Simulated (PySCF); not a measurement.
## A study: InH2(iBu) (C4H11In)

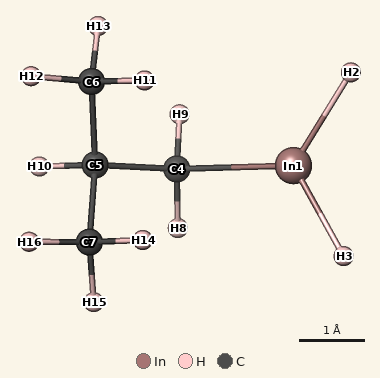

The molecule, with its atoms numbered as below. No frequency check shows the geometry to be a minimum.

Geometry (Å), atoms numbered from 1:

```
In1     -1.0968    0.0019    0.0602
H2      -1.9804   -1.4268    0.5457
H3      -1.8989    1.4424    0.6418
C4       0.7330   -0.0132   -1.2301
C5       1.9909   -0.0072   -0.3736
C6       2.0494   -1.2464    0.5119
C7       2.0560    1.2529    0.4818
H8       0.7160    0.8637   -1.8844
H9       0.7072   -0.9071   -1.8609
H10      2.8672   -0.0182   -1.0381
H11      1.2159   -1.2252    1.2253
H12      2.9821   -1.2833    1.0718
H13      1.9660   -2.1527   -0.0869
H14      1.2176    1.2582    1.1890
H15      1.9869    2.1446   -0.1400
H16      2.9854    1.2938    1.0471
```

## 1. Bonding charge

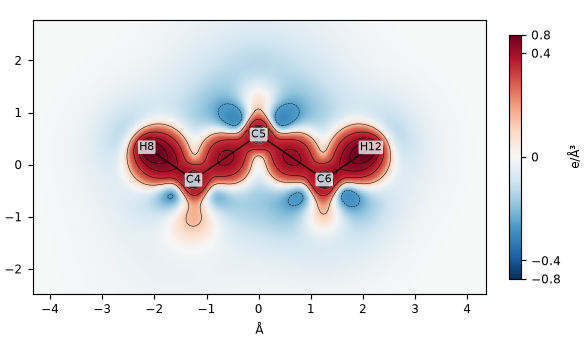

Deformation density (molecule less spherical, spin-averaged free atoms) in the plane of C4, C5, C6, H8 and H12; colour scale in e/Å³, logarithmic beyond ±0.1; red: gain, blue: loss.

PySCF calculation, PBE/def2-TZVP, gas phase; geometry: GFN2-xTB. Core potentials replace the inner electrons of In; spin–orbit coupling isn't included.

> Describe the bonding that the map shows.

C6–H12: +0.67 e/Å³ at the bond critical point (bond length 1.09 Å, Mayer order 1.0). C4–H8: +0.66 e/Å³ at the bond critical point (bond length 1.09 Å, Mayer order 0.9). C5–C6: +0.46 e/Å³ at the bond critical point (bond length 1.52 Å, Mayer order 1.0). C4–C5: +0.45 e/Å³ at the bond critical point (bond length 1.52 Å, Mayer order 1.0). In all, 3.1 electrons gather in the regions of gain relative to the promolecule.

> Where do the Hirshfeld charges lie?

The highest Hirshfeld charge is on In1 (+0.42 e), the lowest on C4 (−0.17 e).

| atom | charge (e) |
| --- | --- |
| In1 | +0.42 |
| H2 | −0.16 |
| H3 | −0.16 |
| C4 | −0.17 |
| C5 | −0.03 |
| C6 | −0.11 |
| C7 | −0.11 |
| H8 | +0.02 |
| H9 | +0.02 |
| H10 | +0.04 |
| H11 | +0.03 |
| H12 | +0.04 |
| H13 | +0.04 |
| H14 | +0.03 |
| H15 | +0.04 |
| H16 | +0.04 |

## 2. Bond critical points

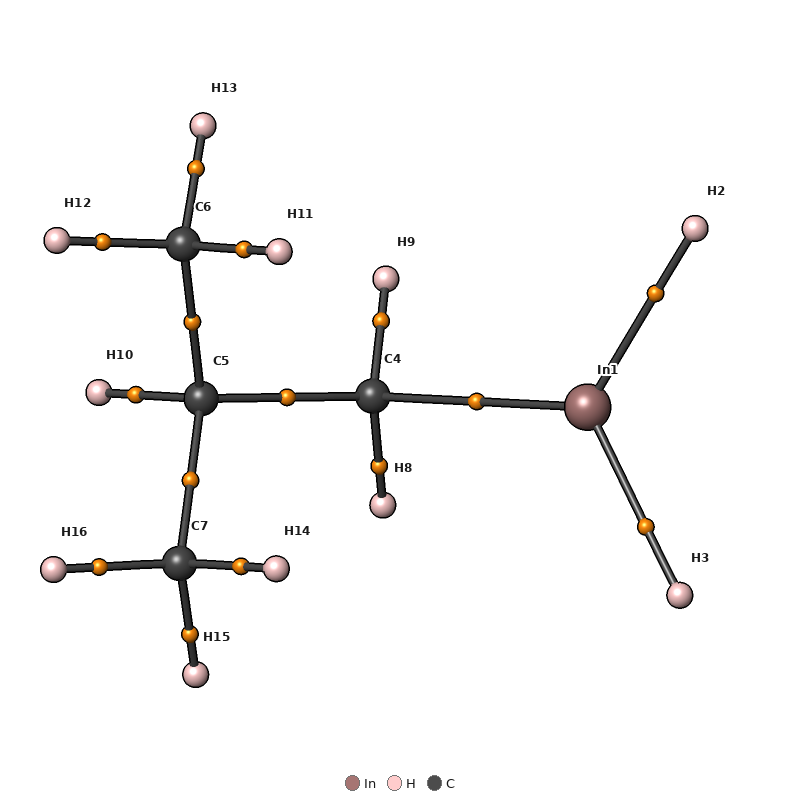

Molecular graph of the electron density (QTAIM): bond paths, bond critical points (orange), ring points (yellow, if any); weak paths are dashed.

> How many critical points of each kind are there, and does the count close?

16 nuclei, 15 bond, 0 ring and 0 cage critical points: 16 − 15 + 0 − 0 = 1, as the Poincaré–Hopf relation requires.

> What does the calculation give at each kind of bond critical point?

```tsv
bond	length (Å)	ρ (a.u.)	∇²ρ (a.u.)	ε	H (a.u.)
C6–H12	1.089	0.277	−0.93	0.01	−0.276
C7–H16	1.089	0.277	−0.93	0.01	−0.276
C6–H13	1.089	0.277	−0.93	0.01	−0.275
C7–H15	1.089	0.277	−0.93	0.01	−0.275
C5–H10	1.100	0.273	−0.91	0.00	−0.269
C4–H9	1.094	0.272	−0.89	0.02	−0.268
C4–H8	1.094	0.272	−0.89	0.02	−0.268
C7–H14	1.097	0.270	−0.88	0.01	−0.265
C6–H11	1.097	0.269	−0.88	0.01	−0.265
C5–C6	1.524	0.245	−0.58	0.01	−0.207
C5–C7	1.524	0.245	−0.58	0.01	−0.207
C4–C5	1.522	0.244	−0.57	0.04	−0.206
In1–H3	1.748	0.100	+0.10	0.04	−0.043
In1–H2	1.749	0.100	+0.10	0.04	−0.043
In1–C4	2.239	0.086	+0.11	0.05	−0.027
```

> What kind of interaction is C4–H8?

Shared-shell (covalent): ρ = 0.272, ∇²ρ = −0.89, H = −0.268 a.u.

## 3. Local ionisation energy

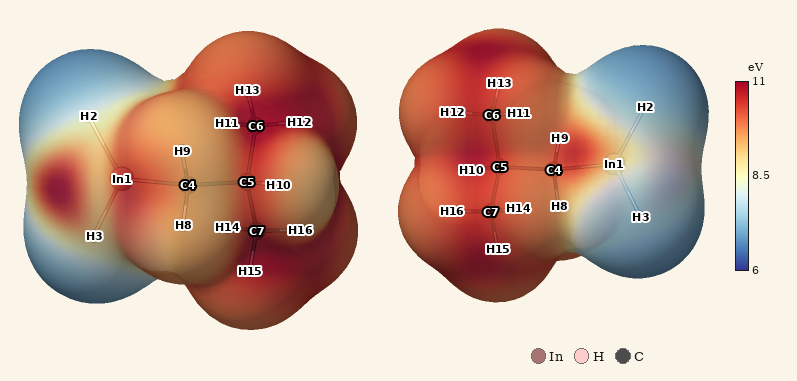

Average local ionisation energy on the surface of electron density 0.001 a.u. (back view left, front view right).

> Locate the minima of the map.

The lowest value is 6.8 eV, 1.6 Å from H2. Further minima include 6.8 eV, 1.6 Å from H3; 9.0 eV, 1.4 Å from H10; 9.3 eV, about equally far (1.7 Å) from H8 and H9, over C4 (2.1 Å). For comparison, the highest occupied orbital lies at −6.0 eV.

Run time: the PySCF run behind this (16 atoms in its input) needed 2.3 min of wall time on one thread of Intel Xeon at 2.5 GHz (Skylake/Cascade Lake). The host was shared, so the time is rough.
